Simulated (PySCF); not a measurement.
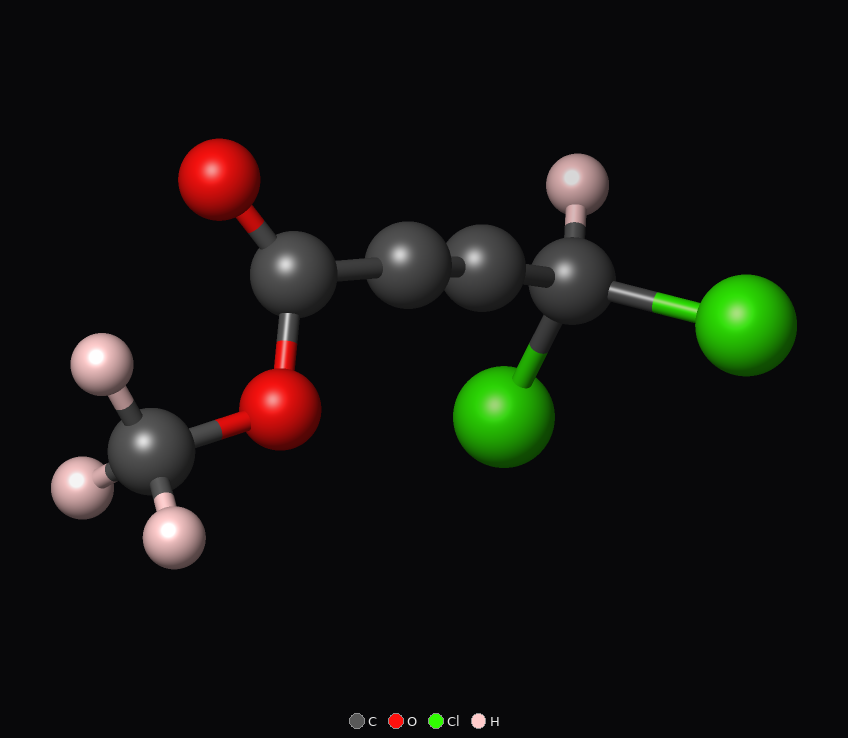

Geometry: an image of a reaction path computed with GFN2-xTB, not a minimum. Properties computed with PBE0/pcSseg-1, gas phase (PySCF 2.14.0).

What does the calculation give?

The species is C₅H₄Cl₂O₂ (`COC(=O)C#CC(Cl)Cl`).
- dipole moment: 1.33 D
- HOMO energy (Kohn–Sham orbital): −8.59 eV
- LUMO energy (Kohn–Sham orbital): −2.00 eV
- HOMO–LUMO gap: 6.59 eV

Run time: the PBE0/pcSseg-1 NMR shielding run behind this (13 atoms in its input) took 47 s on one thread of Arm Neoverse N1, with a peak memory of 0.87 GiB. The host was shared, so the time is rough.
